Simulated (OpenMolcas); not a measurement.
# AlSbH3F: single-point calculation (part 2 of 3)

The same run, continued: AlSbH3F; CASSCF/ANO-R1, sfX2C (OpenMolcas 26.06). The geometry comes from this level: PBE0-D4/def2-TZVP.

Geometry of the input (Å):
```
F  -1.1146  -1.6324  1.2623
Al -0.3361  -1.0393  -0.0698
Sb 1.2799  1.0037  0.3348
H  -0.5948  -1.8007  -1.4317
H  0.8421  1.5920  -1.2099
H  -0.0344  1.8129  1.0681
```

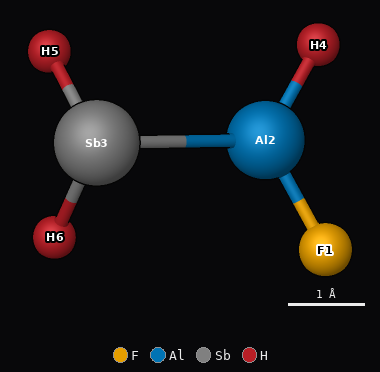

*The structure as given in the input (ball-and-stick view, seen at a tilt; atoms are numbered from 1 in the order of the input). Sticks mark near contacts.*

**Output, continued**
```
++    Natural Bond Order analysis
      ---------------------------
      Based on LoProp computed density
      -------------------------------------------------------------------------------------
      Atom A       Atom B       Bond Order
      -------------------------------------------------------------------------------------
      NBO located      0.999 non-bonded electrons on atom F1
      NBO located      0.944 non-bonded electrons on atom F1
      NBO located      0.993 non-bonded electrons on atom AL2
      NBO located      1.000 non-bonded electrons on atom AL2
      NBO located      0.997 non-bonded electrons on atom AL2
      NBO located      0.999 non-bonded electrons on atom AL2
      NBO located      0.999 non-bonded electrons on atom AL2
      NBO located      0.993 non-bonded electrons on atom SB3
      NBO located      0.997 non-bonded electrons on atom SB3
      NBO located      0.998 non-bonded electrons on atom SB3
      NBO located      1.001 non-bonded electrons on atom SB3
      NBO located      1.001 non-bonded electrons on atom SB3
      NBO located      0.999 non-bonded electrons on atom SB3
      NBO located      0.999 non-bonded electrons on atom SB3
      NBO located      0.999 non-bonded electrons on atom SB3
      NBO located      0.999 non-bonded electrons on atom SB3
      NBO located      0.999 non-bonded electrons on atom SB3
      NBO located      1.000 non-bonded electrons on atom SB3
      NBO located      1.000 non-bonded electrons on atom SB3
      NBO located      1.000 non-bonded electrons on atom SB3
      NBO located      1.000 non-bonded electrons on atom SB3
      NBO located      1.000 non-bonded electrons on atom SB3
      NBO located      1.000 non-bonded electrons on atom SB3
      NBO located      1.000 non-bonded electrons on atom SB3
      NBO located      1.000 non-bonded electrons on atom SB3
      NBO located      1.000 non-bonded electrons on atom SB3
      NBO located      1.000 non-bonded electrons on atom SB3
      NBO located      1.000 non-bonded electrons on atom SB3
      NBO located      1.000 non-bonded electrons on atom SB3
      NBO located      1.000 non-bonded electrons on atom SB3
      The remaining    9.048 electrons are to be considered as diffuse
--

--

      Average orbitals are written to the RASORB file
      Natural orbitals for root   1 are written to the RASORB.1 file
      Spin density orbitals for root   1 are written to the SPDORB.1 file

--- Stop Module: rasscf /rc=_RC_ALL_IS_WELL_ ---
--- Module rasscf spent 1 second ---

>>> COPY step2.RunFile RUNFIL1

>>> COPY step2.RasOrb INPORB

--- Start Module: gateway ---

                                              &GATEWAY

                       available to each process: 1.9 GB of memory, 1 thread

++    Symmetry information:
      ---------------------

                    Character Table for C1

                             E
                    a        1  x, y, xy, Rz, z, xz, Ry, yz, Rx, I
--

++    Basis set information:
      ----------------------

      Basis set label: F.ANO-R...3S2P1D.

      Electronic valence basis set:
      ------------------
      Associated Effective Charge   9.000000 au
      Associated Actual Charge      9.000000 au
      Nuclear Model: Finite nucleus - Gaussian distribution
        Gaussian exponent, Xi/bohr**(-2):  5.35469E+08

      Shell  nPrim  nBasis  Cartesian Spherical Contaminant
         s      13       3        X
         p       8       2        X
         d       4       1                 X

      Basis set label: AL.ANO-R...4S3P1D.

      Electronic valence basis set:
      ------------------
      Associated Effective Charge  13.000000 au
      Associated Actual Charge     13.000000 au
      Nuclear Model: Finite nucleus - Gaussian distribution
        Gaussian exponent, Xi/bohr**(-2):  4.43360E+08

      Shell  nPrim  nBasis  Cartesian Spherical Contaminant
         s      16       4        X
         p      11       3        X
         d       7       1                 X

      Basis set label: SB.ANO-R...6S5P3D1F.

      Electronic valence basis set:
      ------------------
      Associated Effective Charge  51.000000 au
      Associated Actual Charge     51.000000 au
      Nuclear Model: Finite nucleus - Gaussian distribution
        Gaussian exponent, Xi/bohr**(-2):  1.89752E+08

      Shell  nPrim  nBasis  Cartesian Spherical Contaminant
         s      23       6        X
         p      18       5        X
         d      12       3                 X
         f       6       1                 X

      Basis set label: H.ANO-R...2S1P.

      Electronic valence basis set:
      ------------------
      Associated Effective Charge   1.000000 au
      Associated Actual Charge      1.000000 au
      Nuclear Model: Finite nucleus - Gaussian distribution
        Gaussian exponent, Xi/bohr**(-2):  2.12482E+09

      Shell  nPrim  nBasis  Cartesian Spherical Contaminant
         s       7       2        X
         p       4       1        X
--

++    Molecular structure info:
      -------------------------

                    ************************************************
                    **** Cartesian Coordinates / bohr, angstrom ****
                    ************************************************

     Center  Label                x              y              z                     x              y              z
        1      F1              -2.106289      -3.084789       2.385401             -1.114600      -1.632400       1.262300
        2      AL2             -0.635137      -1.963992      -0.131903             -0.336100      -1.039300      -0.069800
        3      SB3              2.418660       1.896718       0.632680              1.279900       1.003700       0.334800
        4      H4              -1.124009      -3.402830      -2.705521             -0.594800      -1.800700      -1.431700
        5      H5               1.591338       3.008444      -2.286380              0.842100       1.592000      -1.209900
        6      H6              -0.065007       3.425884       2.018416             -0.034400       1.812900       1.068100

                    ***************************************
                    *    InterNuclear Distances / bohr    *
                    ***************************************

               1 F1            2 AL2           3 SB3           4 H4            5 H5            6 H6
    1 F1       0.000000
    2 AL2      3.123667        0.000000
    3 SB3      6.954323        4.981501        0.000000
    4 H4       5.194566        2.988772        7.195784        0.000000
    5 H5       8.522058        5.858676        3.231301        6.975186        0.000000
    6 H6       6.833036        5.830926        3.229120        8.370688        4.631307        0.000000

                    *******************************************
                    *    InterNuclear Distances / angstrom    *
                    *******************************************

               1 F1            2 AL2           3 SB3           4 H4            5 H5            6 H6
    1 F1       0.000000
    2 AL2      1.652973        0.000000
    3 SB3      3.680069        2.636097        0.000000
    4 H4       2.748846        1.581590        3.807845        0.000000
    5 H5       4.509679        3.100278        1.709931        3.691110        0.000000
    6 H6       3.615887        3.085593        1.708777        4.429577        2.450782        0.000000
--

            Nuclear Potential Energy            288.59746645 au

--- Stop Module: gateway /rc=_RC_ALL_IS_WELL_ ---
--- Module gateway spent 4 seconds ---

--- Start Module: seward ---

                                              &SEWARD

                       available to each process: 1.9 GB of memory, 1 thread

               SEWARD will generate:
                  Multipole Moment integrals up to order  2
                  Kinetic Energy integrals
                  Nuclear Attraction integrals (finite nuclei - Gaussian type)
                  One-Electron Hamiltonian integrals
                  Velocity integrals
                  Relativistic X2C integrals
                  Orbital angular momentum around (  1.3871   0.7108   0.6784 )
                  Velocity quadrupole around (  1.3871   0.7108   0.6784 )
                  Atomic mean-field integrals
                  RI decomposed two-electron repulsion integrals stored Cholesky style
                   - acCD auxiliary basis
                   - CD Threshold:   1.00E-04

                   Integrals are discarded if absolute value <: 1.00E-14
                   Integral cutoff threshold is set to       <: 1.00E-16

            Nuclear Potential Energy            288.59746645 au

      Basis set specifications :
      Symmetry species         a
      Basis functions           90

--- Stop Module: seward /rc=_RC_ALL_IS_WELL_ ---
--- Module seward spent 3 seconds ---

>>> COPY step2.RunFile RUNFIL2

--- Start Module: expbas ---

                                              &EXPBAS

                       available to each process: 1.9 GB of memory, 1 thread

 Header on input orbitals file:
* RASSCF average (pseudo-natural) orbitals

 Information from input runfile
           Number of symmetries    1
      Number of basis functions   44

 Information from expanded basis set runfile
           Number of symmetries    1
      Number of basis functions   90
 New orbitals have been built in file EXPORB
--- Stop Module: expbas /rc=_RC_ALL_IS_WELL_ ---

--- Start Module: rasscf ---

                                              &RASSCF

                       available to each process: 1.9 GB of memory, 1 thread

      Header of the ONEINT file:
      --------------------------

      OrdInt status: non-squared

      Cartesian coordinates in angstrom:
      -----------------------------------------------------
      No.  Label        X            Y            Z
      -----------------------------------------------------
       1   F1        -1.11460000  -1.63240000   1.26230000
       2   AL2       -0.33610000  -1.03930000  -0.06980000
       3   SB3        1.27990000   1.00370000   0.33480000
       4   H4        -0.59480000  -1.80070000  -1.43170000
       5   H5         0.84210000   1.59200000  -1.20990000
       6   H6        -0.03440000   1.81290000   1.06810000
      -----------------------------------------------------
      Nuclear repulsion energy =  288.59746645

++    Wave function specifications:
      -----------------------------

      Number of closed shell electrons          74
      Number of electrons in active shells       2
      Max number of holes in RAS1 space          0
      Max nr of electrons in RAS3 space          0
      Number of inactive orbitals               37
      Number of active orbitals                  2
      Number of secondary orbitals              51
      Spin quantum number                      0.0
      State symmetry                             1
--

++    Orbital specifications:
      -----------------------

      Symmetry species                           1
                                                 a
      Frozen orbitals                            0
      Inactive orbitals                         37
      Active orbitals                            2
      RAS1 orbitals                              0
      RAS2 orbitals                              2
      RAS3 orbitals                              0
      Secondary orbitals                        51
      Deleted orbitals                           0
      Number of basis functions                 90
--

++    CI expansion specifications:
      ----------------------------

      Number of CSFs                             3
      Number of spin combinations                3
      Number of determinants                     4
      Number of root(s) required                 1
      Root chosen for geometry opt.              1
      CI root used                               1

      highest root included in the CI            1
      max. size of the explicit Hamiltonian      3
--

++    Optimization specifications:
      ----------------------------

      RASSCF algorithm: LK RI/DF
      Maximum number of macro iterations       200
      Maximum number of SX iterations          100
      Threshold for RASSCF energy            1.000E-08
      Threshold for max MO rotation          1.000E-01
      Threshold for max BLB element          1.000E-04
      Level shift parameter                  5.000E-01
      Make Quasi-Newton update
--

      The MO-coefficients are taken from the file:
      step2.ExpOrb
      Title:Basis set expanded orbital file EXPORB

      Total molecular charge    0.00

      ************************************************************************************************************************
      *                                            Wave function control section                                             *
      ************************************************************************************************************************

                                         RASSCF iterations: Energy and convergence statistics
                                         ----------------------------------------------------

          iter iter root      energy       change     param      element    value   shift minimum  type update hh:mm:ss
 Nr of preliminary CI iterations:   1
      Total energies have been shifted. Add                -6000.00 au
        1   1   14    1  -821.29438274    0.00E+00   1.73E-01*  38  48 1 -3.00E-01*  0.11   0.00    SX    NO    0:00:00
        2   1   36    1  -821.65384313   -3.59E-01*  1.35E-01*  34  40 1 -1.04E-01*  0.09   0.00    SX    NO    0:00:00
        3   1   35    1  -821.70667636   -5.28E-02* -7.85E-02   34  46 1 -5.72E-02*  0.09   0.00    SX    NO    0:00:00
        4   1   28    1  -821.71677065   -1.01E-02* -5.09E-02   34  46 1  2.24E-02*  0.09   0.00    SX    NO    0:00:00
        5   1   17    1  -821.71834848   -1.58E-03*  3.64E-02   32  47 1  1.77E-02*  0.09   0.89    QN   YES    0:00:00
        6   1   16    1  -821.71907321   -7.25E-04*  2.48E-02   38  48 1 -4.38E-03*  0.09   1.39    QN   YES    0:00:00
        7   1   15    1  -821.71921250   -1.39E-04*  1.91E-02   32  47 1  3.27E-03*  0.09   1.26    QN   YES    0:00:00
        8   1   15    1  -821.71927589   -6.34E-05*  6.75E-03   38  45 1  8.61E-04*  0.09   1.03    QN   YES    0:00:00
        9   1   14    1  -821.71928942   -1.35E-05*  2.14E-02   34  46 1 -9.51E-04*  0.09   1.51    QN   YES    0:00:00
       10   1   15    1  -821.71929042   -9.99E-07*  9.42E-03   32  47 1 -2.30E-03*  0.09   0.55    LS   YES    0:00:00
       11   1   13    1  -821.71929768   -7.26E-06*  1.82E-03   28  72 1 -4.81E-04*  0.09   0.98    QN   YES    0:00:00
       12   1   13    1  -821.71929931   -1.64E-06*  4.43E-03   34  40 1 -4.36E-04*  0.09   1.93    QN   YES    0:00:00
       13   1   13    1  -821.71930110   -1.79E-06* -3.19E-03   28  72 1  4.27E-04*  0.09   1.08    QN   YES    0:00:00
       14   1   13    1  -821.71930203   -9.26E-07*  1.59E-02   34  46 1  3.55E-04*  0.09   2.50    QN   YES    0:00:00
       15   1   13    1  -821.71930475   -2.72E-06* -7.55E-03   30  39 1 -3.28E-04*  0.09   1.20    QN   YES    0:00:00
       16   1   13    1  -821.71930614   -1.40E-06*  1.90E-02   28  72 1 -3.79E-04*  0.09   2.50    QN   YES    0:00:00
       17   1   13    1  -821.71930837   -2.23E-06*  4.36E-03   34  46 1 -4.71E-04*  0.08   1.26    QN   YES    0:00:00
       18   1   12    1  -821.71930903   -6.59E-07*  2.65E-03   34  46 1 -3.24E-04*  0.08   1.61    LS   YES    0:00:00
       19   1   12    1  -821.71930916   -1.24E-07* -5.39E-04   34  46 1 -3.02E-04*  0.08   1.06    QN   YES    0:00:00
       20   1   11    1  -821.71930930   -1.38E-07*  1.71E-04   34  46 1 -1.89E-04*  0.08   1.56    SX   YES    0:00:00
       21   1   10    1  -821.71930936   -5.94E-08*  6.04E-04   32  47 1 -2.90E-05   0.08   1.01    QN   YES    0:00:00
       22   1    8    1  -821.71930936   -7.08E-09  -2.89E-04   34  46 1 -2.39E-05   0.08   1.36    QN   YES    0:00:00
      Convergence after 22 iterations
       23   1    8    1  -821.71930937   -2.77E-09  -2.89E-04   34  46 1  1.53E-05   0.08   1.36    QN   YES    0:00:00

      ************************************************************************************************************************
                                                      Wave function printout:
                       occupation of active orbitals, and spin coupling of open shells (u,d: Spin up or down)
      ************************************************************************************************************************

      Note: transformation to natural orbitals
      has been made, which may change the order of the CSFs.

      printout of CI-coefficients larger than  0.05 for root  1
      energy=   -6821.719309
      conf/sym  11     Coeff  Weight
             1  20   0.99692 0.99386
             3  02  -0.07837 0.00614

      Natural orbitals and occupation numbers for root  1
      sym 1:   1.987715   0.012285

      ************************************************************************************************************************
      *                                                    Final results                                                     *
      ************************************************************************************************************************

++    Final optimization conditions:
      ------------------------------

      Average CI energy                           -6821.71930937
      RASSCF energy for state  1                  -6821.71930937
      Super-CI energy                                -0.00000000
      RASSCF energy change                           -0.00000000
      Max change in MO coefficients              -2.843E-04
      Max non-diagonal density matrix element    -2.889E-04
      Maximum BLB matrix element                  1.530E-05
      (orbital pair  34,  46 in symmetry   1)
      Norm of electronic gradient            3.530E-05
--
```

Cost: the OpenMolcas run behind this (6 atoms in its input) needed 19 s on one thread of Arm Neoverse V2. The command was `pymolcas step2.input > step2.log`. The host was shared, so the time is rough.
